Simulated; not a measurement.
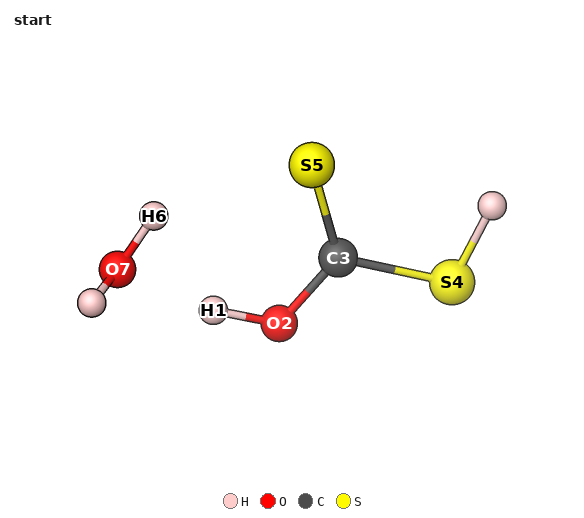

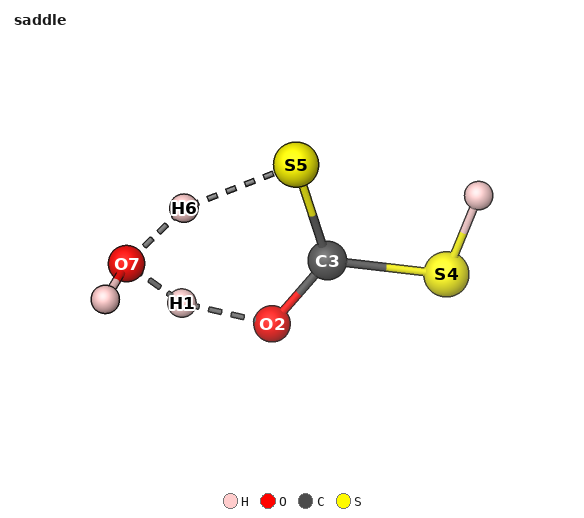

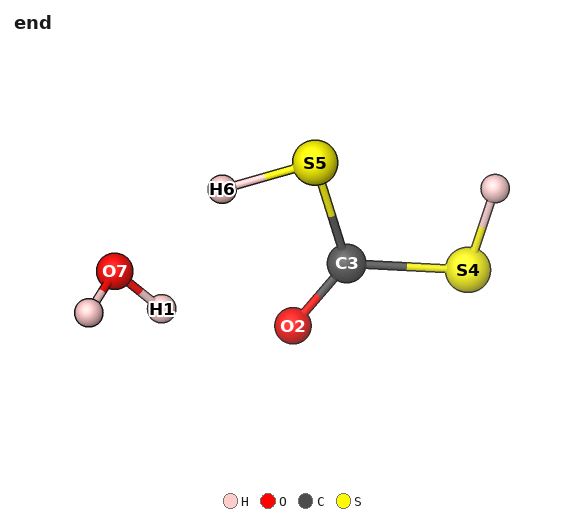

A saddle point and the two end points reached downhill from it. Broken sticks mark bonds that form or break. The species is neutral and a spin singlet. Geometries: PBE0-D4/def2-TZVP; all other levels are single points on them, and energies count from the start as drawn. Program: an electronic-structure code. In CBS estimates cores are frozen, and CCSD(T) − MP2 is taken in the smaller basis.

Which bonds form and which break from start to end?

Answer. Formed: H1–O7, S5–H6; broken: H1–O2, H6–O7. At the saddle point H1···O7 is 1.08 Å, S5···H6 is 1.69 Å, H1···O2 is 1.38 Å, H6···O7 is 1.17 Å.

Give the electronic barrier and the reaction energy from start to end in eV (no zero-point energy) with CCSD(T)/CBS (MP2 limit from def2-TZVPP and def2-QZVPP plus CCSD(T) − MP2); r2SCAN0-D4/def2-TZVPP.

| level | barrier | reaction energy |
| --- | --- | --- |
| CCSD(T)/CBS (MP2 limit from def2-TZVPP and def2-QZVPP plus CCSD(T) − MP2) | 0.561 | +0.021 |
| r2SCAN0-D4/def2-TZVPP | 0.440 | +0.061 |

Timing: 3 of the runs behind this (r2SCAN0-D4/def2-TZVPP; inputs of 9 atoms) took 4.4 to 4.8 s of wall time each, on 4 threads of Arm Neoverse V1. Launch command: `dft run in.yaml --threads 4 --pin off --events-out ev --progress --plain --max-ram 9574MiB`. The hosts were shared, so the times are rough. The program was a development build.
